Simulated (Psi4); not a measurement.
**C2H2NO (SMILES C=N[C]=O) at UMP2/cc-pVTZ (density fitting, density fitting for correlation)**

What is the energy change on altering one bond length of C2H2NO at UMP2/cc-pVTZ (density fitting, density fitting for correlation)? 

The calculation is run with Psi4 1.11.

1 further run of the same task is left out (it didn't finish).

### Step 1. Starting point

The species is C2H2NO (6 atoms), meant as a doublet with charge 0. As SMILES, `C=N[C]=O`. The shape is that of a GFN2-xTB optimisation.

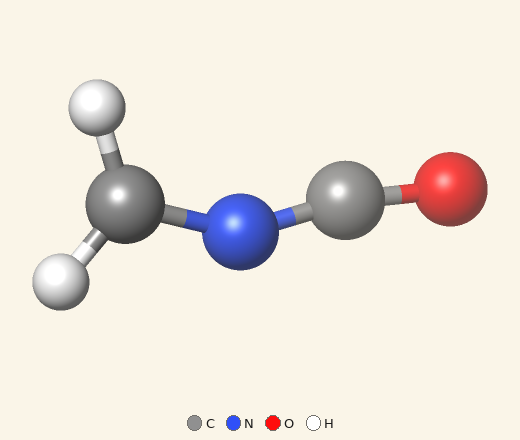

The structure, seen from a chosen angle (carbon grey, nitrogen blue, oxygen red, hydrogen white).

### Step 2. A single-point energy at UMP2/cc-pVTZ (density fitting, density fitting for correlation)

calc.py reads:

```python
import psi4

psi4.set_memory(1600000000)
psi4.set_num_threads(1)
psi4.set_output_file('c2h2no.out', False)

mol = psi4.geometry("""
0 2
C     -0.61402871     1.87052651     0.21748858
N      0.27079775    -0.43786844     0.52887765
C      0.81237436    -2.47949075    -0.29054539
O      1.45027031    -4.54462125    -0.71301256
H     -1.24340200     2.53047556    -1.59844374
H     -0.67601173     3.06097838     1.85563547
units bohr
""")

psi4.set_options({
    'basis': 'cc-pVTZ',
    'reference': 'uhf',
    'scf_type': 'disk_df',
    'freeze_core': True,
    'mp2_type': 'df',
})

result = psi4.energy("mp2")
print(f'total energy {result:.8f} hartree = {result * 27.211386:.5f} eV')
for k, v in sorted(psi4.core.scalar_variables().items()):
    print(f'{k:45s} {v:18.10f}')
```

Command:

```sh
$ python calc.py
```

c2h2no.out, shortened:

```text
[...]
  Running in c1 symmetry.
[...]
  Nuclear repulsion =   98.496633240503314
[...]
  Multiplicity = 2
[...]
  Nalpha       = 15
  Nbeta        = 14
[...]
    Number of basis functions: 148
[...]
   @DF-UHF iter   1:  -206.15218907074490   -7.67482e-01   2.99108e-03 DIIS/ADIIS
[...]
   @DF-UHF iter  18:  -206.24065950531468   -7.64544e-12   8.06435e-09 DIIS
[...]
   @S^2 Observed:                7.931361384E-01
[...]
    Orbital Energies [Eh]
    ---------------------
    Alpha Occupied:
       1A    -20.606829     2A    -15.605877     3A    -11.400186
       4A    -11.292977     5A     -1.467624     6A     -1.300174
       7A     -1.030753     8A     -0.755530     9A     -0.718165
      10A     -0.687377    11A     -0.678388    12A     -0.613164
      13A     -0.539390    14A     -0.442186    15A     -0.328938
    Alpha Virtual:
      16A      0.133484    17A      0.178186    18A      0.206170
      19A      0.235440    20A      0.247963    21A      0.297521
      22A      0.362879    23A      0.387119    24A      0.400230
      25A      0.453715    26A      0.458695    27A      0.495649
[...]
  @DF-UHF Final Energy:  -206.24065950531468
   => Energetics <=
    Nuclear Repulsion Energy =             98.4966332405033143
    One-Electron Energy =                -475.1151819548226172
    Two-Electron Energy =                 170.3778892090046497
    Total Energy =                       -206.2406595053146816
  UHF NO Occupations:
  HONO-2 :   13  A 1.9966446
  HONO-1 :   14  A 1.9846921
[...]
 Multipole Moments:
 ------------------------------------------------------------------------------------
     Multipole            Electronic (a.u.)      Nuclear  (a.u.)        Total (a.u.)
 ------------------------------------------------------------------------------------
 L = 1.  Multiply by 2.5417464519 to convert [e a0] to [Debye]
 Dipole X            :          1.0735708           -1.4353712           -0.3618003
 Dipole Y            :         -3.2182083            4.1902233            0.9720150
 Dipole Z            :         -0.2898135            0.2068127           -0.0830008
 Magnitude           :                                                    1.0404815
[...]
```

On the terminal:

```text
total energy -206.95215785 hartree = -5631.45505 eV
CURRENT CORRELATION ENERGY                         -0.7114983406
CURRENT ENERGY                                   -206.9521578459
CURRENT REFERENCE ENERGY                         -206.2406595053
CUSTOM SCS-MP2 CORRELATION ENERGY                  -0.6930734362
CUSTOM SCS-MP2 TOTAL ENERGY                      -206.9337329415
DD SOLVATION ENERGY                                 0.0000000000
HF KINETIC ENERGY                                 206.0903575618
HF POTENTIAL ENERGY                              -412.3310170671
HF TOTAL ENERGY                                  -206.2406595053
HF VIRIAL RATIO                                     2.0007293012
MP2 CORRELATION ENERGY                             -0.7114983406
MP2 DOUBLES ENERGY                                 -0.7114983406
MP2 OPPOSITE-SPIN CORRELATION ENERGY               -0.5260469108
MP2 SAME-SPIN CORRELATION ENERGY                   -0.1854514299
MP2 SINGLES ENERGY                                 -0.0000000000
MP2 TOTAL ENERGY                                 -206.9521578459
NUCLEAR REPULSION ENERGY                           98.4966332405
ONE-ELECTRON ENERGY                              -475.1151819548
PCM POLARIZATION ENERGY                             0.0000000000
PE ENERGY                                           0.0000000000
SCF ITERATION ENERGY                             -206.2406595053
SCF ITERATIONS                                     18.0000000000
SCF TOTAL ENERGY                                 -206.2406595053
SCS-MP2 CORRELATION ENERGY                         -0.6930734362
SCS-MP2 TOTAL ENERGY                             -206.9337329415
TWO-ELECTRON ENERGY                               170.3778892090
```

Wall time 5.4 s (1 thread of Intel Xeon Platinum 8223CL at 3.00GHz (Skylake/Cascade Lake), shared host); peak memory 0.29 GiB.

### Step 3. The distorted shape, same level

calc.inp reads:

```
memory 1600 mb

molecule {
  0 2
  C     -0.611516     2.070205     0.548704
  N     -0.143286     0.848655     0.713484
  C      0.429890    -1.312090    -0.153750
  O      0.767450    -2.404910    -0.377310
  H     -0.944566     2.419435    -0.412246
  H     -0.644316     2.700165     1.415574
  units angstrom
}

set basis cc-pVTZ
set reference uhf
set scf_type disk_df
set freeze_core true
set mp2_type df

energy('mp2')
print_variables()
```

Command:

```sh
$ psi4 calc.inp calc.out -n 1
```

calc.out, shortened:

```text
[...]
  Running in c1 symmetry.
[...]
  Nuclear repulsion =   79.745074495586834
[...]
  Multiplicity = 2
[...]
  Nalpha       = 15
  Nbeta        = 14
[...]
    Number of basis functions: 148
[...]
   @DF-UHF iter   1:  -206.00118716147841   -1.68241e+00   3.22301e-03 ADIIS/DIIS
[...]
   @DF-UHF iter  22:  -206.20796398397351   -2.89049e-11   6.44013e-09 DIIS
[...]
   @S^2 Observed:                1.112152272E+00
[...]
    Orbital Energies [Eh]
    ---------------------
    Alpha Occupied:
       1A    -20.640779     2A    -15.611032     3A    -11.343240
       4A    -11.267288     5A     -1.471741     6A     -1.227156
       7A     -0.830088     8A     -0.778193     9A     -0.683193
      10A     -0.610677    11A     -0.600062    12A     -0.598696
      13A     -0.510551    14A     -0.499434    15A     -0.454545
    Alpha Virtual:
      16A      0.124132    17A      0.142135    18A      0.156835
      19A      0.162426    20A      0.203859    21A      0.264649
      22A      0.309260    23A      0.441071    24A      0.450215
      25A      0.457877    26A      0.489059    27A      0.510697
[...]
  @DF-UHF Final Energy:  -206.20796398397351
   => Energetics <=
    Nuclear Repulsion Energy =             79.7450744955868345
    One-Electron Energy =                -438.4732148652208252
    Two-Electron Energy =                 152.5201763856604771
    Total Energy =                       -206.2079639839735137
  UHF NO Occupations:
  HONO-2 :   13  A 1.9956788
  HONO-1 :   14  A 1.8110910
[...]
 Multipole Moments:
 ------------------------------------------------------------------------------------
     Multipole            Electronic (a.u.)      Nuclear  (a.u.)        Total (a.u.)
 ------------------------------------------------------------------------------------
 L = 1.  Multiply by 2.5417464519 to convert [e a0] to [Debye]
 Dipole X            :          1.3116215           -1.7028178           -0.3911963
 Dipole Y            :         -4.1187694            5.1984370            1.0796676
 Dipole Z            :         -0.6556474            0.6114682           -0.0441792
 Magnitude           :                                                    1.1492034
[...]
```

It took 5.7 s on 1 thread of Intel Xeon Platinum 8223CL at 3.00GHz (Skylake/Cascade Lake), shared host; peak memory 0.29 GiB.

### Step 4. Summary of results

At UMP2/cc-pVTZ (density fitting, density fitting for correlation), 4 core orbitals frozen:

| quantity | value |
| --- | --- |
| first shape: total energy | -206.95216 Eh |
| first shape: HOMO energy (Hartree–Fock orbitals) (highest over α and β) | -8.95 eV |
| first shape: LUMO energy (Hartree–Fock orbitals) (lowest over α and β) | 2.73 eV |
| first shape: correlation energy (4 core orbitals frozen) | -711.5 mEh |
| first shape: ⟨S²⟩ of the reference determinant | 0.793 |
| distorted shape: total energy | -206.87401 Eh |
| distorted shape: HOMO energy (Hartree–Fock orbitals) (highest over α and β) | -12.00 eV |
| distorted shape: LUMO energy (Hartree–Fock orbitals) (lowest over α and β) | 3.37 eV |
| distorted shape: correlation energy (4 core orbitals frozen) | -666.0 mEh |
| distorted shape: ⟨S²⟩ of the reference determinant | 1.112 |
| energy change with the N2–C3 bond stretched from 1.199 to 2.398 Å | 2.127 eV |

In words: With the N2–C3 bond stretched from 1.199 to 2.398 Å the energy rises by 2.13 eV (49 kcal/mol). The first shape isn't relaxed at this level, so the change isn't measured from a minimum. ⟨S²⟩ (distorted shape) is 1.11 where a pure doublet has 0.75: the reference is spin-contaminated.
